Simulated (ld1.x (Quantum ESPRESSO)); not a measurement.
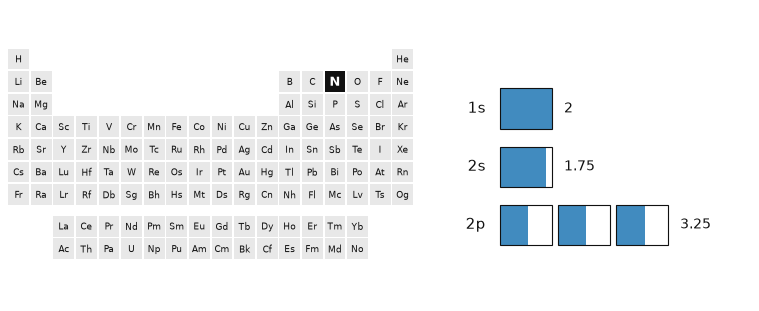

*Left, the place of nitrogen in the periodic table; right, the valence shells of the reference configuration: a box for each of the 2l + 1 orbitals, shaded by the share of the shell that is filled, with the electron count at the right.*

# Pseudopotential generation, with input and output: N

System: nitrogen (N, Z = 7), core none, reference valence 1s2 2s1.75 2p3.25, valence charge 7.
Method: TM potential, PBE, fully relativistic, made with ld1.x (Quantum ESPRESSO) 7.5.

**Input**
```
 &input
   title='N', zed=7., rel=2, dft='PBE', iswitch=3,
   config='[He] 2s1.75 2p3.25', rel_dist='average',
   nld=3, rlderiv=2.70, eminld=-30.0, emaxld=5.0, deld=0.1
 /
 &inputp
   pseudotype=2, tm=.true., lloc=1,
   nlcc=.false.,
   file_pseudopw='N.UPF', file_wfcaegen='ae.wfc', file_wfcncgen='nc.wfc', file_beta='beta', file_chi='chi'
 /
2
1S  1  0   2.00   0.00  0.30  0.30  0.0
2P  2  1   3.25   0.00  2.50  2.50  0.0
 &test
   configts(1)='1s2 2s1.75 2p3.25'
 /
```

Command:
```bash
ld1.x < N.in > N.out
```

**Output**
```
     Program LD1 v.7.5
     --------------------------- All-electron run ----------------------------

     N
     dirac relativistic calculation

     atomic number is  7.00
     dft =PBE   lsd =0 sic =0 latt =0  beta=0.20 tr2=1.0E-14
     Exchange-correlation= PBE
                           (   1   4   3   4   0   0   0)
     mesh =1085 r(mesh) =  99.89202 a.u. xmin = -7.00 dx = 0.01250
     1 Ry =  13.60569312 eV, c = 137.03599908

     n l j   nl                  e(Ry)          e(Ha)          e(eV)
     Spin orbit split results
     1 0 0.5 1S 1( 2.00)       -28.2916       -14.1458      -384.9272
     2 0 0.5 2S 1( 1.75)        -1.3743        -0.6872       -18.6986
     2 1 0.5 2P 1( 1.08)        -0.5300        -0.2650        -7.2110
     2 1 1.5 2P 1( 2.17)        -0.5286        -0.2643        -7.1918
     Averaged results
     1 0     1S 1( 2.00)       -28.2916       -14.1458      -384.9272
     2 0     2S 1( 1.75)        -1.3743        -0.6872       -18.6986
     2 1     2P 1( 3.25)        -0.5291        -0.2645        -7.1982

     final scf error:  1.6E-15 reached in  26 iterations

     Etot =    -108.695366 Ry,     -54.347683 Ha,   -1478.875792 eV

     Ekin =     108.484522 Ry,      54.242261 Ha,    1476.007119 eV
     Encl =    -255.761828 Ry,    -127.880914 Ha,   -3479.816948 eV
     Eh   =      51.682900 Ry,      25.841450 Ha,     703.181671 eV
     Exc  =     -13.100960 Ry,      -6.550480 Ha,    -178.247635 eV

     normalization and overlap integrals

     s(1S/1S) =  1.000000  <r> =   0.2297  <r2> =    0.0714  r(max) =   0.1483
     s(2S/2S) =  1.000000  <r> =   1.3187  <r2> =    2.1119  r(max) =   1.0167
     s(2P/2P) =  1.000000  <r> =   1.4792  <r2> =    2.8975  r(max) =   0.9671
     s(2P/2P) =  1.000000  <r> =   1.4810  <r2> =    2.9046  r(max) =   0.9793

     ------------------------ End of All-electron run ------------------------

     --------------------- Generating NC pseudopotential ---------------------

      Generating local pot.: lloc=1, j= 0.50, matching radius rcloc =   2.5000

      Generating local pot.: lloc=1, j= 1.50, matching radius rcloc =   2.5000

     Fully relativistic calculation: |psi|^2

     Wfc 1S LC norm =  0.99941323 SC norm =  0.00058677 missing -0.00000000

      Wfc   1S  rcut= 0.302  Using Troullier-Martins method

       Warning: n=1, l=0 expected 0 nodes, found 1
       Setting wfc to zero for this iteration
       (This warning will only be printed once per wavefunction)

       Warning: n=2, l=0 expected 1 nodes, found 2
       Setting wfc to zero for this iteration
       (This warning will only be printed once per wavefunction)

     ------------------- End of pseudopotential generation -------------------

     --------------------------- All-electron run ----------------------------

     N
     dirac relativistic calculation

     atomic number is  7.00
     dft =PBE   lsd =0 sic =0 latt =0  beta=0.20 tr2=1.0E-14
     Exchange-correlation= PBE
                           (   1   4   3   4   0   0   0)
     mesh =1085 r(mesh) =  99.89202 a.u. xmin = -7.00 dx = 0.01250
     1 Ry =  13.60569312 eV, c = 137.03599908

     n l j   nl                  e(Ry)          e(Ha)          e(eV)
     Spin orbit split results
     1 0 0.5 1S 1( 2.00)       -28.2916       -14.1458      -384.9272
     2 0 0.5 2S 1( 1.75)        -1.3743        -0.6872       -18.6986
     2 1 0.5 2P 1( 1.08)        -0.5300        -0.2650        -7.2110
     2 1 1.5 2P 1( 2.17)        -0.5286        -0.2643        -7.1918
     Averaged results
     1 0     1S 1( 2.00)       -28.2916       -14.1458      -384.9272
     2 0     2S 1( 1.75)        -1.3743        -0.6872       -18.6986
     2 1     2P 1( 3.25)        -0.5291        -0.2645        -7.1982

     final scf error:  1.6E-15 reached in  26 iterations

     Etot =    -108.695366 Ry,     -54.347683 Ha,   -1478.875792 eV

     Ekin =     108.484522 Ry,      54.242261 Ha,    1476.007119 eV
     Encl =    -255.761828 Ry,    -127.880914 Ha,   -3479.816948 eV
     Eh   =      51.682900 Ry,      25.841450 Ha,     703.181671 eV
     Exc  =     -13.100960 Ry,      -6.550480 Ha,    -178.247635 eV

     normalization and overlap integrals

     s(1S/1S) =  1.000000  <r> =   0.2297  <r2> =    0.0714  r(max) =   0.1483
     s(2S/2S) =  1.000000  <r> =   1.3187  <r2> =    2.1119  r(max) =   1.0167
     s(2P/2P) =  1.000000  <r> =   1.4792  <r2> =    2.8975  r(max) =   0.9671
     s(2P/2P) =  1.000000  <r> =   1.4810  <r2> =    2.9046  r(max) =   0.9793

     ------------------------ End of All-electron run ------------------------

     Computing logarithmic derivative in   2.71247

       Warning: n=2, l=1 expected 0 nodes, found 1
       Setting wfc to zero for this iteration
       (This warning will only be printed once per wavefunction)

     Message from routine run_pseudo:
     Warning: convergence not achieved
     Computing logarithmic derivative in   2.71247
     Computing the partial wave expansion
     R is outside the sphere for l=    0 j= 0.50
       no projector for channel:   1
       no projector for channel:   1

     ---------------------- Testing the pseudopotential ----------------------

     N
     dirac relativistic calculation

     atomic number is  7.00   valence charge is  7.00
     dft =PBE   lsd =0 sic =0 latt =0  beta=0.20 tr2=1.0E-14
     mesh =1085 r(mesh) =  99.89202 xmin = -7.00 dx = 0.01250

     n l  j  nl             e AE (Ry)       e PS (Ry)    De AE-PS (Ry)
     1 0 0.5 1S   1( 2.00)      -28.29163      -33.84671        5.55509  !
     2 0 0.5 2S   1( 1.75)       -1.37432       -0.04390       -1.33042  !
     2 1 0.5 2P   1( 1.08)       -0.53000       -0.00000       -0.53000  !
     2 1 1.5 2P   1( 2.17)       -0.52859       -0.00000       -0.52859  !

     eps = 3.0E-02  iter =201

     Etot =    -108.695366 Ry,     -54.347683 Ha,   -1478.875792 eV
     Etotps =   -90.803900 Ry,     -45.401950 Ha,   -1235.449999 eV

     Ekin =      90.011255 Ry,      45.005628 Ha,    1224.665519 eV
     Encl =     -77.395415 Ry,     -38.697707 Ha,   -1053.018263 eV
     Ehrt =      25.723780 Ry,      12.861890 Ha,     349.989858 eV
     Ecxc =      -9.651972 Ry,      -4.825986 Ha,    -131.321765 eV
     Epseu=    -119.491549 Ry,     -59.745775 Ha,   -1625.765348 eV

     ---------------------- End of pseudopotential test ----------------------
```

**Outcome**

| quantity | value |
| --- | --- |
| outcome | not converged |
| hardware | 1 CPU thread, shared host |
| wall time | 1.6 s |

**What went wrong**

The pseudo-atom did not reach self-consistency.
